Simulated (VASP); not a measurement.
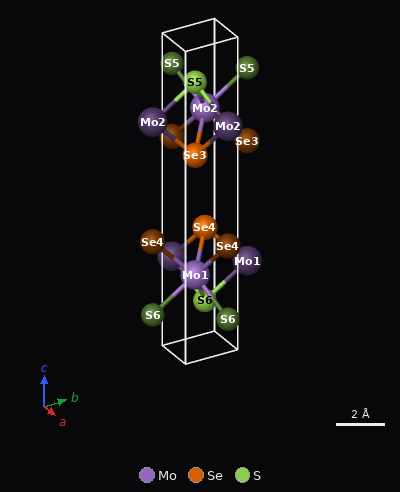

The structure as given in the input (ball-and-stick view of the cell of the calculation, seen slightly off an axis; neighbours outside the cell are drawn fainter; atoms are numbered from 1 in the order of the input). Near neighbours in the crystal (not all of them lie inside the picture): Mo has 3 S at 2.45 Å and 3 Se at 2.45 Å; Se has 3 Mo at 2.45 Å; S has 3 Mo at 2.45 Å.

## Run report: MoSeS, geometry relaxation (part 1 of 5)

The run: geometry relaxation of MoSeS (P-3m1, 6 atoms in the cell). Method and program: Kohn-Sham DFT of a periodic cell, PBEsol, VASP PAW PBE potentials, recommended, no spin polarisation (VASP 6.6.1).

The run did not end well.

## OSZICAR
```
N       E                     dE             d eps       ncg     rms          rms(c)
DAV:   1     0.488765112897E+03    0.48877E+03   -0.31248E+04  1656   0.175E+03
DAV:   2    -0.178913125168E+02   -0.50666E+03   -0.49510E+03  1812   0.406E+02
DAV:   3    -0.466391359076E+02   -0.28748E+02   -0.28511E+02  1911   0.834E+01
DAV:   4    -0.473086509000E+02   -0.66951E+00   -0.66680E+00  1845   0.124E+01
DAV:   5    -0.473250814963E+02   -0.16431E-01   -0.16423E-01  1926   0.187E+00    0.311E+01
DAV:   6    -0.455033734406E+02    0.18217E+01   -0.18629E+01  1655   0.233E+01    0.100E+01
DAV:   7    -0.451109704137E+02    0.39240E+00   -0.92213E+00  1720   0.150E+01    0.756E+00
DAV:   8    -0.447654522308E+02    0.34552E+00   -0.13661E+00  1959   0.648E+00    0.237E+00
DAV:   9    -0.447680284452E+02   -0.25762E-02   -0.14647E-01  2022   0.188E+00    0.110E+00
DAV:  10    -0.447635384594E+02    0.44900E-02   -0.49339E-02  1850   0.129E+00    0.308E-01
DAV:  11    -0.447630880111E+02    0.45045E-03   -0.30838E-03  1876   0.331E-01    0.139E-01
DAV:  12    -0.447630191758E+02    0.68835E-04   -0.47583E-04  1952   0.108E-01    0.691E-02
DAV:  13    -0.447630321110E+02   -0.12935E-04   -0.19772E-04  1869   0.742E-02    0.948E-03
DAV:  14    -0.447630377817E+02   -0.56707E-05   -0.11259E-05  1622   0.183E-02    0.114E-02
DAV:  15    -0.447630397986E+02   -0.20169E-05   -0.17933E-06  1437   0.644E-03    0.432E-03
DAV:  16    -0.447630402413E+02   -0.44277E-06   -0.10769E-06  1366   0.583E-03
   1 F= -.44763040E+02 E0= -.44763040E+02  d E =-.447630E+02
       N       E                     dE             d eps       ncg     rms          rms(c)
DAV:   1    -0.436511251208E+02    0.11119E+01   -0.25762E+02  1488   0.122E+02    0.712E+00
DAV:   2    -0.448208509313E+02   -0.11697E+01   -0.12931E+01  1853   0.236E+01    0.214E+00
DAV:   3    -0.447477268062E+02    0.73124E-01   -0.28619E-01  1916   0.324E+00    0.136E+00
DAV:   4    -0.447380753432E+02    0.96515E-02   -0.11847E-01  1881   0.194E+00    0.884E-01
DAV:   5    -0.447300465240E+02    0.80288E-02   -0.24067E-02  1965   0.911E-01    0.536E-01
DAV:   6    -0.447297134758E+02    0.33305E-03   -0.31496E-03  1814   0.317E-01    0.190E-01
DAV:   7    -0.447295700113E+02    0.14346E-03   -0.90676E-04  2008   0.164E-01    0.493E-02
DAV:   8    -0.447295786233E+02   -0.86121E-05   -0.18377E-04  1828   0.714E-02    0.407E-02
DAV:   9    -0.447295788659E+02   -0.24255E-06   -0.12508E-05  1632   0.195E-02    0.301E-02
DAV:  10    -0.447295787728E+02    0.93094E-07   -0.49424E-06  1644   0.130E-02
   2 F= -.44729579E+02 E0= -.44729579E+02  d E =0.334615E-01
       N       E                     dE             d eps       ncg     rms          rms(c)
DAV:   1    -0.447627880466E+02   -0.33209E-01   -0.71716E+01  1488   0.651E+01    0.329E+00
DAV:   2    -0.450231254183E+02   -0.26034E+00   -0.31821E+00  1842   0.121E+01    0.126E+00
DAV:   3    -0.450088541916E+02    0.14271E-01   -0.72630E-02  1915   0.170E+00    0.583E-01
DAV:   4    -0.450062862453E+02    0.25679E-02   -0.17905E-02  1834   0.664E-01    0.324E-01
DAV:   5    -0.450057829126E+02    0.50333E-03   -0.22074E-03  1799   0.285E-01    0.133E-01
DAV:   6    -0.450057452050E+02    0.37708E-04   -0.45122E-04  1875   0.120E-01    0.437E-02
DAV:   7    -0.450057507164E+02   -0.55113E-05   -0.73338E-05  1764   0.398E-02    0.324E-02
DAV:   8    -0.450057511490E+02   -0.43262E-06   -0.27988E-05  1900   0.264E-02    0.713E-03
DAV:   9    -0.450057518230E+02   -0.67395E-06   -0.43698E-06  1550   0.111E-02
   3 F= -.45005752E+02 E0= -.45005752E+02  d E =-.242712E+00
       N       E                     dE             d eps       ncg     rms          rms(c)
DAV:   1    -0.450056835567E+02    0.67592E-04   -0.23542E-02  1558   0.118E+00    0.550E-02
DAV:   2    -0.450057506118E+02   -0.67055E-04   -0.81656E-04  1803   0.201E-01    0.183E-02
DAV:   3    -0.450057467149E+02    0.38968E-05   -0.14421E-05  1889   0.248E-02    0.913E-03
DAV:   4    -0.450057456728E+02    0.10422E-05   -0.67253E-06  1597   0.136E-02    0.503E-03
DAV:   5    -0.450057456625E+02    0.10229E-07   -0.38376E-07  1080   0.414E-03
   4 F= -.45005746E+02 E0= -.45005746E+02  d E =-.242705E+00
       N       E                     dE             d eps       ncg     rms          rms(c)
DAV:   1    -0.452596337584E+02   -0.25389E+00   -0.68869E+00  1530   0.205E+01    0.589E+00
DAV:   2    -0.450580695166E+02    0.20156E+00   -0.11575E+00  1674   0.728E+00    0.128E+00
DAV:   3    -0.450182207139E+02    0.39849E-01   -0.27665E-01  1860   0.225E+00    0.811E-01
DAV:   4    -0.450088571899E+02    0.93635E-02   -0.47011E-02  1751   0.133E+00    0.389E-01
DAV:   5    -0.450086716551E+02    0.18553E-03   -0.66967E-03  1820   0.499E-01    0.431E-01
DAV:   6    -0.450085272741E+02    0.14438E-03   -0.21194E-03  1813   0.228E-01    0.809E-02
DAV:   7    -0.450085229678E+02    0.43062E-05   -0.32479E-04  1804   0.117E-01    0.373E-02
DAV:   8    -0.450085205853E+02    0.23825E-05   -0.14565E-05  1776   0.211E-02    0.254E-02
DAV:   9    -0.450085206146E+02   -0.29213E-07   -0.34729E-06  1404   0.107E-02
   5 F= -.45008521E+02 E0= -.45008521E+02  d E =-.277495E-02
       N       E                     dE             d eps       ncg     rms          rms(c)
DAV:   1    -0.450641201995E+02   -0.55600E-01   -0.13690E+00  1516   0.920E+00    0.248E+00
DAV:   2    -0.450248625895E+02    0.39258E-01   -0.25530E-01  1684   0.338E+00    0.593E-01
DAV:   3    -0.450159658935E+02    0.88967E-02   -0.64519E-02  1830   0.110E+00    0.402E-01
DAV:   4    -0.450138493436E+02    0.21165E-02   -0.10139E-02  1705   0.618E-01    0.138E-01
DAV:   5    -0.450138307292E+02    0.18614E-04   -0.17234E-03  1969   0.233E-01    0.177E-01
DAV:   6    -0.450137757801E+02    0.54949E-04   -0.49408E-04  1727   0.107E-01    0.363E-02
DAV:   7    -0.450137693959E+02    0.63843E-05   -0.71995E-05  1780   0.558E-02    0.214E-02
DAV:   8    -0.450137686429E+02    0.75300E-06   -0.48214E-06  1555   0.124E-02
   6 F= -.45013769E+02 E0= -.45013769E+02  d E =-.802298E-02
       N       E                     dE             d eps       ncg     rms          rms(c)
DAV:   1    -0.450274381416E+02   -0.13669E-01   -0.59104E-01  1502   0.540E+00    0.598E-01
DAV:   2    -0.450184863382E+02    0.89518E-02   -0.36719E-02  1712   0.104E+00    0.326E-01
DAV:   3    -0.450166556695E+02    0.18307E-02   -0.60817E-03  1781   0.479E-01    0.227E-01
DAV:   4    -0.450163850172E+02    0.27065E-03   -0.74350E-04  1924   0.142E-01    0.127E-01
DAV:   5    -0.450162808995E+02    0.10412E-03   -0.44101E-04  1836   0.117E-01    0.518E-02
DAV:   6    -0.450162737031E+02    0.71964E-05   -0.81493E-05  1938   0.447E-02    0.239E-02
DAV:   7    -0.450162748316E+02   -0.11285E-05   -0.54581E-06  1571   0.128E-02    0.808E-03
DAV:   8    -0.450162750213E+02   -0.18976E-06   -0.14819E-06  1145   0.708E-03
   7 F= -.45016275E+02 E0= -.45016275E+02  d E =-.250638E-02
       N       E                     dE             d eps       ncg     rms          rms(c)
DAV:   1    -0.450168770194E+02   -0.60219E-03   -0.23289E-02  1502   0.107E+00    0.118E-01
DAV:   2    -0.450165295008E+02    0.34752E-03   -0.14385E-03  1712   0.208E-01    0.640E-02
DAV:   3    -0.450164575858E+02    0.71915E-04   -0.24129E-04  1778   0.952E-02    0.447E-02
DAV:   4    -0.450164473474E+02    0.10238E-04   -0.27579E-05  1940   0.280E-02    0.246E-02
DAV:   5    -0.450164423875E+02    0.49599E-05   -0.17388E-05  1874   0.231E-02    0.104E-02
DAV:   6    -0.450164416242E+02    0.76334E-06   -0.32795E-06  1422   0.914E-03
   8 F= -.45016442E+02 E0= -.45016442E+02  d E =-.267298E-02
       N       E                     dE             d eps       ncg     rms          rms(c)
DAV:   1    -0.450178807469E+02   -0.14384E-02   -0.47188E-02  1495   0.134E+00    0.221E-01
DAV:   2    -0.450171965174E+02    0.68423E-03   -0.71323E-03  1687   0.498E-01    0.143E-01
DAV:   3    -0.450169955313E+02    0.20099E-03   -0.79824E-04  1650   0.141E-01    0.491E-02
DAV:   4    -0.450169551122E+02    0.40419E-04   -0.21603E-04  1791   0.742E-02    0.269E-02
DAV:   5    -0.450169570897E+02   -0.19775E-05   -0.94859E-06  1632   0.175E-02    0.165E-02
DAV:   6    -0.450169578265E+02   -0.73678E-06   -0.34967E-06  1435   0.105E-02
   9 F= -.45016958E+02 E0= -.45016958E+02  d E =-.516202E-03
       N       E                     dE             d eps       ncg     rms          rms(c)
DAV:   1    -0.450266867136E+02   -0.97296E-02   -0.42533E-01  1488   0.401E+00    0.664E-01
DAV:   2    -0.450204964415E+02    0.61903E-02   -0.64089E-02  1680   0.149E+00    0.425E-01
DAV:   3    -0.450186941200E+02    0.18023E-02   -0.71905E-03  1628   0.425E-01    0.146E-01
DAV:   4    -0.450183348494E+02    0.35927E-03   -0.19082E-03  1770   0.221E-01    0.801E-02
DAV:   5    -0.450183460791E+02   -0.11230E-04   -0.88839E-05  1845   0.536E-02    0.497E-02
DAV:   6    -0.450183470438E+02   -0.96466E-06   -0.32329E-05  1964   0.298E-02    0.136E-02
DAV:   7    -0.450183478057E+02   -0.76188E-06   -0.79524E-06  1541   0.135E-02
  10 F= -.45018348E+02 E0= -.45018348E+02  d E =-.190618E-02
       N       E                     dE             d eps       ncg     rms          rms(c)
DAV:   1    -0.450540427504E+02   -0.35696E-01   -0.17118E+00  1488   0.804E+00    0.132E+00
DAV:   2    -0.450290305706E+02    0.25012E-01   -0.25699E-01  1680   0.298E+00    0.849E-01
DAV:   3    -0.450218008305E+02    0.72297E-02   -0.29463E-02  1637   0.854E-01    0.289E-01
DAV:   4    -0.450203848857E+02    0.14159E-02   -0.74242E-03  1777   0.441E-01    0.161E-01
DAV:   5    -0.450204196394E+02   -0.34754E-04   -0.37060E-04  1846   0.109E-01    0.999E-02
DAV:   6    -0.450204163524E+02    0.32870E-05   -0.13694E-04  1978   0.609E-02    0.262E-02
DAV:   7    -0.450204170852E+02   -0.73280E-06   -0.31123E-05  1726   0.270E-02    0.602E-03
DAV:   8    -0.450204173305E+02   -0.24535E-06   -0.35558E-06  1582   0.887E-03
  11 F= -.45020417E+02 E0= -.45020417E+02  d E =-.397571E-02
       N       E                     dE             d eps       ncg     rms          rms(c)
DAV:   1    -0.451580941954E+02   -0.13768E+00   -0.69133E+00  1488   0.162E+01    0.262E+00
DAV:   2    -0.450559308612E+02    0.10216E+00   -0.10198E+00  1672   0.594E+00    0.169E+00
DAV:   3    -0.450272416229E+02    0.28689E-01   -0.11908E-01  1652   0.172E+00    0.574E-01
DAV:   4    -0.450217429257E+02    0.54987E-02   -0.27532E-02  1755   0.857E-01    0.322E-01
DAV:   5    -0.450217867220E+02   -0.43796E-04   -0.16935E-03  1804   0.233E-01    0.199E-01
DAV:   6    -0.450217552685E+02    0.31453E-04   -0.57693E-04  1976   0.124E-01    0.521E-02
DAV:   7    -0.450217545924E+02    0.67615E-06   -0.11494E-04  1726   0.535E-02    0.100E-02
DAV:   8    -0.450217552846E+02   -0.69226E-06   -0.12893E-05  1790   0.170E-02    0.708E-03
DAV:   9    -0.450217559150E+02   -0.63037E-06   -0.12983E-06  1138   0.606E-03
  12 F= -.45021756E+02 E0= -.45021756E+02  d E =-.531429E-02
       N       E                     dE             d eps       ncg     rms          rms(c)
DAV:   1    -0.450218516297E+02   -0.96345E-04   -0.11559E-03  1558   0.220E-01    0.416E-02
DAV:   2    -0.450218290982E+02    0.22532E-04   -0.23630E-04  1763   0.912E-02    0.257E-02
DAV:   3    -0.450218218060E+02    0.72922E-05   -0.31569E-05  1614   0.271E-02    0.754E-03
DAV:   4    -0.450218208242E+02    0.98187E-06   -0.56353E-06  1457   0.129E-02
  13 F= -.45021821E+02 E0= -.45021821E+02  d E =-.649092E-04
       N       E                     dE             d eps       ncg     rms          rms(c)
DAV:   1    -0.450222796685E+02   -0.45786E-03   -0.10394E-02  1495   0.657E-01    0.122E-01
DAV:   2    -0.450220852208E+02    0.19445E-03   -0.20130E-03  1693   0.268E-01    0.750E-02
DAV:   3    -0.450220230500E+02    0.62171E-04   -0.26229E-04  1712   0.787E-02    0.228E-02
DAV:   4    -0.450220137762E+02    0.92739E-05   -0.49420E-05  1586   0.372E-02    0.148E-02
DAV:   5    -0.450220146609E+02   -0.88472E-06   -0.32440E-06  1358   0.102E-02
  14 F= -.45022015E+02 E0= -.45022015E+02  d E =-.258746E-03
       N       E                     dE             d eps       ncg     rms          rms(c)
DAV:   1    -0.450234756252E+02   -0.14618E-02   -0.42134E-02  1495   0.132E+00    0.250E-01
DAV:   2    -0.450226877752E+02    0.78785E-03   -0.82655E-03  1678   0.542E-01    0.151E-01
DAV:   3    -0.450224326489E+02    0.25513E-03   -0.10797E-03  1713   0.160E-01    0.448E-02
DAV:   4    -0.450223944038E+02    0.38245E-04   -0.19920E-04  1565   0.751E-02    0.288E-02
DAV:   5    -0.450223964714E+02   -0.20676E-05   -0.13511E-05  1898   0.202E-02    0.183E-02
DAV:   6    -0.450223971270E+02   -0.65553E-06   -0.55137E-06  1608   0.121E-02
  15 F= -.45022397E+02 E0= -.45022397E+02  d E =-.641212E-03
       N       E                     dE             d eps       ncg     rms          rms(c)
DAV:   1    -0.450274345635E+02   -0.50381E-02   -0.16755E-01  1495   0.264E+00    0.499E-01
DAV:   2    -0.450243017736E+02    0.31328E-02   -0.32989E-02  1671   0.108E+00    0.301E-01
DAV:   3    -0.450232837580E+02    0.10180E-02   -0.43340E-03  1699   0.320E-01    0.887E-02
DAV:   4    -0.450231319672E+02    0.15179E-03   -0.78303E-04  1572   0.149E-01    0.570E-02
DAV:   5    -0.450231367658E+02   -0.47986E-05   -0.54688E-05  1916   0.408E-02    0.366E-02
DAV:   6    -0.450231369232E+02   -0.15745E-06   -0.22533E-05  1999   0.242E-02    0.687E-03
DAV:   7    -0.450231373531E+02   -0.42988E-06   -0.41886E-06  1541   0.104E-02
  16 F= -.45023137E+02 E0= -.45023137E+02  d E =-.138144E-02
       N       E                     dE             d eps       ncg     rms          rms(c)
DAV:   1    -0.450417558768E+02   -0.18619E-01   -0.67479E-01  1488   0.529E+00    0.998E-01
DAV:   2    -0.450291210827E+02    0.12635E-01   -0.13107E-01  1664   0.216E+00    0.600E-01
DAV:   3    -0.450251031059E+02    0.40180E-02   -0.17367E-02  1678   0.638E-01    0.177E-01
DAV:   4    -0.450244989137E+02    0.60419E-03   -0.30984E-03  1544   0.298E-01    0.114E-01
DAV:   5    -0.450245107954E+02   -0.11882E-04   -0.22501E-04  1915   0.827E-02    0.736E-02
DAV:   6    -0.450245064985E+02    0.42969E-05   -0.92003E-05  1985   0.485E-02    0.136E-02
DAV:   7    -0.450245067756E+02   -0.27709E-06   -0.16832E-05  1775   0.210E-02    0.310E-03
DAV:   8    -0.450245068210E+02   -0.45410E-07   -0.84720E-07  1094   0.489E-03
  17 F= -.45024507E+02 E0= -.45024507E+02  d E =-.275091E-02
       N       E                     dE             d eps       ncg     rms          rms(c)
DAV:   1    -0.450961596231E+02   -0.71653E-01   -0.27197E+00  1488   0.106E+01    0.200E+00
DAV:   2    -0.450448700681E+02    0.51290E-01   -0.51941E-01  1664   0.429E+00    0.119E+00
DAV:   3    -0.450291351489E+02    0.15735E-01   -0.69005E-02  1671   0.127E+00    0.354E-01
DAV:   4    -0.450267483822E+02    0.23868E-02   -0.12143E-02  1530   0.596E-01    0.230E-01
DAV:   5    -0.450267699712E+02   -0.21589E-04   -0.93300E-04  1900   0.169E-01    0.148E-01
DAV:   6    -0.450267419923E+02    0.27979E-04   -0.37955E-04  1939   0.978E-02    0.273E-02
DAV:   7    -0.450267398729E+02    0.21194E-05   -0.69348E-05  1768   0.434E-02    0.574E-03
DAV:   8    -0.450267401417E+02   -0.26875E-06   -0.35273E-06  1505   0.947E-03
  18 F= -.45026740E+02 E0= -.45026740E+02  d E =-.498423E-02
       N       E                     dE             d eps       ncg     rms          rms(c)
DAV:   1    -0.453092187771E+02   -0.28248E+00   -0.11046E+01  1488   0.214E+01    0.400E+00
DAV:   2    -0.450978919861E+02    0.21133E+00   -0.20300E+00  1664   0.850E+00    0.236E+00
DAV:   3    -0.450377789960E+02    0.60113E-01   -0.26977E-01  1678   0.250E+00    0.710E-01
DAV:   4    -0.450285774891E+02    0.92015E-02   -0.46034E-02  1551   0.118E+00    0.467E-01
DAV:   5    -0.450284487808E+02    0.12871E-03   -0.41535E-03  1891   0.363E-01    0.302E-01
DAV:   6    -0.450283150614E+02    0.13372E-03   -0.15901E-03  1908   0.198E-01    0.588E-02
DAV:   7    -0.450283000743E+02    0.14987E-04   -0.28428E-04  1768   0.911E-02    0.102E-02
DAV:   8    -0.450283004860E+02   -0.41167E-06   -0.14639E-05  1630   0.207E-02    0.940E-03
DAV:   9    -0.450283011550E+02   -0.66908E-06   -0.29473E-06  1470   0.874E-03
  19 F= -.45028301E+02 E0= -.45028301E+02  d E =-.654524E-02
       N       E                     dE             d eps       ncg     rms          rms(c)
DAV:   1    -0.450445605724E+02   -0.16260E-01   -0.62616E-01  1488   0.514E+00    0.980E-01
DAV:   2    -0.450330046555E+02    0.11556E-01   -0.12804E-01  1672   0.214E+00    0.596E-01
DAV:   3    -0.450289413507E+02    0.40633E-02   -0.17136E-02  1647   0.634E-01    0.172E-01
DAV:   4    -0.450283729575E+02    0.56839E-03   -0.31010E-03  1560   0.292E-01    0.110E-01
DAV:   5    -0.450283791440E+02   -0.61864E-05   -0.20566E-04  1861   0.807E-02    0.742E-02
DAV:   6    -0.450283647854E+02    0.14359E-04   -0.77378E-05  1938   0.453E-02    0.148E-02
DAV:   7    -0.450283623234E+02    0.24621E-05   -0.15677E-05  1571   0.191E-02    0.344E-03
DAV:   8    -0.450283624972E+02   -0.17380E-06   -0.82753E-07  1017   0.542E-03
  20 F= -.45028362E+02 E0= -.45028362E+02  d E =-.660658E-02
       N       E                     dE             d eps       ncg     rms          rms(c)
DAV:   1    -0.450299880401E+02   -0.16257E-02   -0.48882E-02  1488   0.169E+00    0.129E-01
DAV:   2    -0.450300123733E+02   -0.24333E-04   -0.18424E-03  1840   0.308E-01    0.305E-02
DAV:   3    -0.450299868937E+02    0.25480E-04   -0.10539E-04  1863   0.543E-02    0.168E-02
DAV:   4    -0.450299841190E+02    0.27747E-05   -0.33907E-05  1925   0.342E-02    0.106E-02
DAV:   5    -0.450299842200E+02   -0.10104E-06   -0.22160E-06  1239   0.884E-03
  21 F= -.45029984E+02 E0= -.45029984E+02  d E =-.162172E-02
       N       E                     dE             d eps       ncg     rms          rms(c)
DAV:   1    -0.450323922034E+02   -0.24081E-02   -0.43971E-01  1488   0.506E+00    0.390E-01
DAV:   2    -0.450326129450E+02   -0.22074E-03   -0.16513E-02  1833   0.921E-01    0.914E-02
DAV:   3    -0.450323798904E+02    0.23305E-03   -0.95251E-04  1863   0.164E-01    0.509E-02
DAV:   4    -0.450323510587E+02    0.28832E-04   -0.30442E-04  1940   0.103E-01    0.321E-02
DAV:   5    -0.450323479593E+02    0.30993E-05   -0.22248E-05  1830   0.263E-02    0.219E-02
DAV:   6    -0.450323492524E+02   -0.12931E-05   -0.44563E-06  1611   0.110E-02    0.111E-02
DAV:   7    -0.450323508693E+02   -0.16169E-05   -0.19241E-06  1167   0.733E-03    0.268E-03
DAV:   8    -0.450323512616E+02   -0.39228E-06   -0.35195E-07  1010   0.321E-03
  22 F= -.45032351E+02 E0= -.45032351E+02  d E =-.398876E-02
       N       E                     dE             d eps       ncg     rms          rms(c)
DAV:   1    -0.450323799794E+02   -0.29110E-04   -0.67408E-03  1509   0.627E-01    0.488E-02
DAV:   2    -0.450323831204E+02   -0.31410E-05   -0.25395E-04  1826   0.114E-01    0.112E-02
DAV:   3    -0.450323798317E+02    0.32887E-05   -0.14476E-05  1756   0.202E-02    0.638E-03
DAV:   4    -0.450323796163E+02    0.21542E-06   -0.44510E-06  1556   0.126E-02
  23 F= -.45032380E+02 E0= -.45032380E+02  d E =-.401712E-02
       N       E                     dE             d eps       ncg     rms          rms(c)
DAV:   1    -0.450324759687E+02   -0.96137E-04   -0.12983E-03  1516   0.251E-01    0.468E-02
DAV:   2    -0.450324507611E+02    0.25208E-04   -0.22323E-04  1835   0.806E-02    0.252E-02
DAV:   3    -0.450324431223E+02    0.76388E-05   -0.49493E-05  1822   0.356E-02    0.132E-02
```

Run time: the PBEsol cell relaxation behind this (6 atoms in its input) lasted 13 min of wall time on 2 MPI ranks of AMD EPYC 9R45 (Zen 5). Command: `mpirun -np 2 vasp_std > vasp.out`. The host was shared with other jobs.
